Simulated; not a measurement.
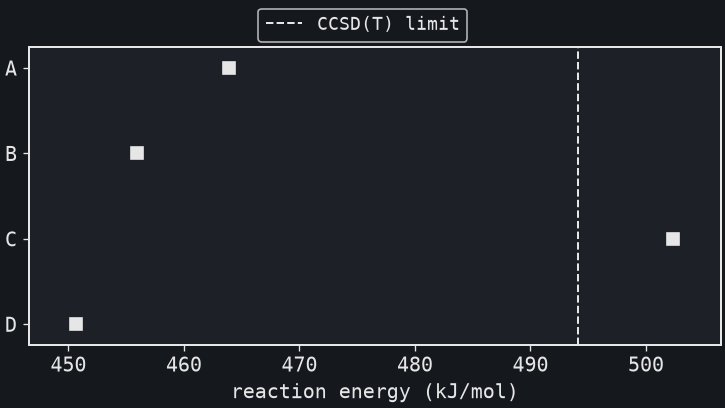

Electronic reaction energy of CH₄F₃NSi (CN[Si](F)(F)F) → CH₄N (C[NH]) [doublet] + SiF₃ (F[Si](F)F) [doublet] (SMILES in brackets) at several levels (functionals in def2-TZVPP unless a basis is named), isolated molecules at PBE0-D4 triple-zeta geometries, minima by their frequencies, no zero-point or thermal terms. The line is frozen-core CCSD(T) at the basis limit (MP2 extrapolated from triple and quadruple zeta, plus CCSD(T) less MP2 in a smaller set). No dispersion term is added to r2SCAN. The distance of MP2/def2-TZVPP to the limit includes basis error. The limit lies 12.6 kJ/mol from CCSD(T)/def2-TZVPP, so the line itself is uncertain by a part of that.

Question: The letters stand for B3LYP-D4, MP2/def2-TZVPP, r2SCAN and r2SCANh-D4. Which is which?

Answer: A: B3LYP-D4 (463.9 kJ/mol); B: r2SCANh-D4 (455.9 kJ/mol); C: MP2/def2-TZVPP (502.3 kJ/mol); D: r2SCAN (450.7 kJ/mol).
